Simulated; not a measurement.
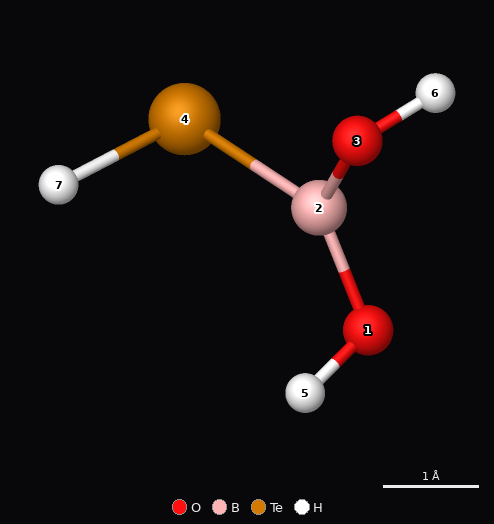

Starting structure of BH3TeO2 (coarse preliminary run). Style: ball-and-stick. Shown at a tilt.

The start comes from a force field.

Theory: RKS PBE-D4/def2-SVP.

The input:
```yaml
crystal:
  periodic: [false, false, false]
  atoms:
    - {symbol: O, position_ang: [-0.328200, 1.453500, 0.304300]}
    - {symbol: B, position_ang: [-0.010000, 0.083300, 0.289600]}
    - {symbol: O, position_ang: [1.234400, -0.335100, 0.852100]}
    - {symbol: Te, position_ang: [-1.298100, -1.402300, -0.595500]}
    - {symbol: H, position_ang: [-0.016900, 1.844000, -0.578700]}
    - {symbol: H, position_ang: [1.060800, -0.510000, 1.814700]}
    - {symbol: H, position_ang: [-0.580800, -1.201400, -2.132100]}
basis:
  gaussian: {orbitals: def2-SVP}
hamiltonian: {xc: pbe, dispersion: d4}
relax: {f_tol: 0.03, max_steps: 200}
```

**Predict the outcome.**

The largest move after the best rigid fit is that of O3, 0.78 Å. Largest moves by element: O 0.78 Å, H 0.69 Å, Te 0.53 Å, B 0.26 Å. Some distances before and after: B2–Te4 2.156 → 2.235 Å, B2–O3 1.428 → 1.364 Å, O1–B2 1.407 → 1.362 Å, O1–H5 1.014 → 0.971 Å. Bond angles that change, for instance: B2–O3–H6 106.3° → 114.4°, B2–O1–H5 107.2° → 113.5°. Among other motions, groups turn about B2–O3 by about 100°, O1–B2 by about 90°, B2–Te4 by about 75°. After 20 accepted moves (25 points after the start) the energy has fallen by 32.2 kcal/mol. The largest force component goes from 2.2 to 0.0048 eV/Å. The line search rejected the trial steps at points 8, 15, 19, 21, 24 of the run, counted from 0. The forces were under the threshold at step 18 (counted from 0), but the run went on from there.

The structure at the end:

```xyz
7

O     0.1348    1.4470   -0.1059
B     0.2179    0.1711    0.3644
O     0.9387   -0.0247    1.5056
Te   -0.7955   -1.5533   -0.6328
H    -0.4600    1.5403   -0.8674
H     1.0600   -0.9570    1.7473
H    -1.0348   -0.6914   -2.0568
```

The end point in the same view:

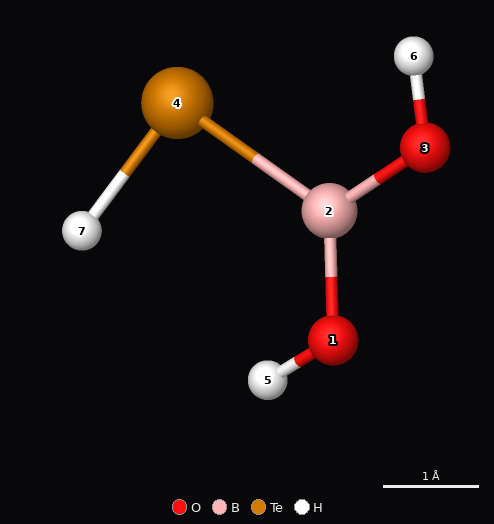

Run time: the run behind this (7 atoms in its input) took 33 s of wall time on 2 threads (processor not recorded). The program was a development build.
